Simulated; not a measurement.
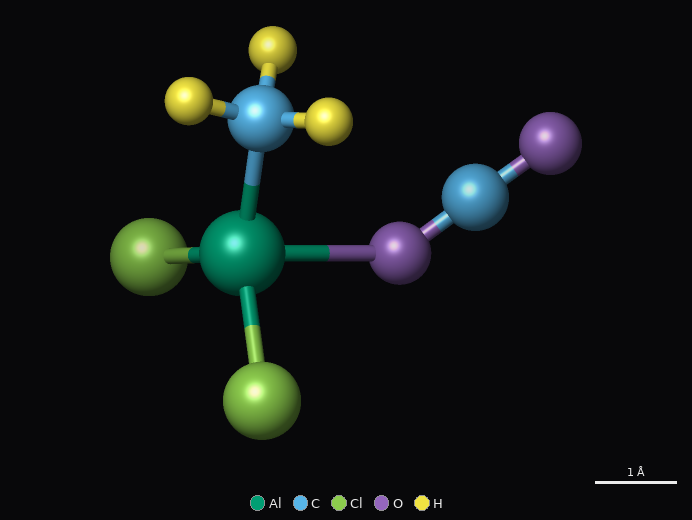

Rendered structure (ball-and-stick style).

The computed structure is the end point of a PBE0-D4/def2-TZVP optimisation.

Describe the molecule.

The molecule is C₂H₃AlCl₂O₂. This geometry has Cs symmetry. Coordination: 1 Al tetrahedral; 1 C tetrahedral; 1 O bent; 1 C linear.

Cost: the PBE0-D4/def2-TZVP run behind this (10 atoms in its input) took 55 s on 8 threads of Arm Neoverse V1. The host was shared, so the time is rough. The program was a development build.
